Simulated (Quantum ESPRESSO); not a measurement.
# 1T-HfO₂, 1 layer: electron bands

1T-HfO₂, 1 layer, with a = 3.247 Å in the plane. These bands were calculated in Quantum ESPRESSO with the PBE functional. Dots are the computed points. Zero is the top of the valence band.

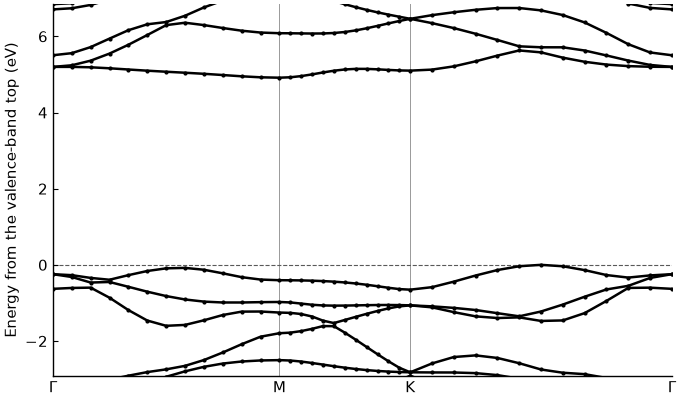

Along this path the valence-band top lies between Γ and K (about 50 % of the way from Γ) and the conduction-band bottom at M. That makes an indirect gap of 4.91 eV. Vertical transitions start at 5.13 eV, between M and Γ (about 42 % of the way from M). PBE as a rule gives too small a gap, so the measured one is probably larger. Spin–orbit coupling is left out.

Wall times in the study that this comes from, which may hold more runs than are used here (Quantum ESPRESSO's pw.x, PBE, HfO2, 3 atoms, cutoff 40 Ry), all on 4 MPI ranks of Intel Xeon Platinum 8259CL at 2.50GHz (Skylake/Cascade Lake), shared host:

| run | k-mesh | wall time |
| --- | --- | --- |
| SCF | 12×12×1 | 17 s |
| bands at fixed density | – | 11 s |

Each time is that of one step. Some steps read the files of earlier runs, which need not all be listed here.

[This study's Quantum ESPRESSO runs used version 7.5.]
